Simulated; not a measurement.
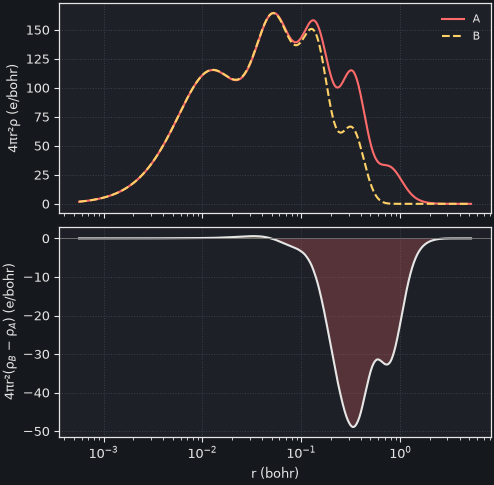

Two charge states of actinium were computed: Ac¹⁰⁺ in [Xe] 4f14 5d10 6s1 (high spin); Ac⁴⁶⁺ in [Kr] 4d7 (high spin). The calculation used the in-house radial solver at this level: non-relativistic Kohn-Sham, PBE, spin-polarised, spherical densities, point nucleus.

The plot shows both radial densities and the radial density of run B less that of run A; on the logarithmic r axis, areas aren't charges.

Q: Which run is A and which is B? Where does the charge move?

Answer: A is Ac¹⁰⁺ in [Xe] 4f14 5d10 6s1 (high spin); B is Ac⁴⁶⁺ in [Kr] 4d7 (high spin). B holds hardly more charge than A anywhere and 36 electrons fewer where it is negative (most at r = 0.34 bohr), a net change of −36. The energy of B less that of A is 37.78 keV.

Run times: of two timed runs behind this, the shorter needed 0.13 s of wall time and the longer 0.22 s, on one thread (processor not recorded).
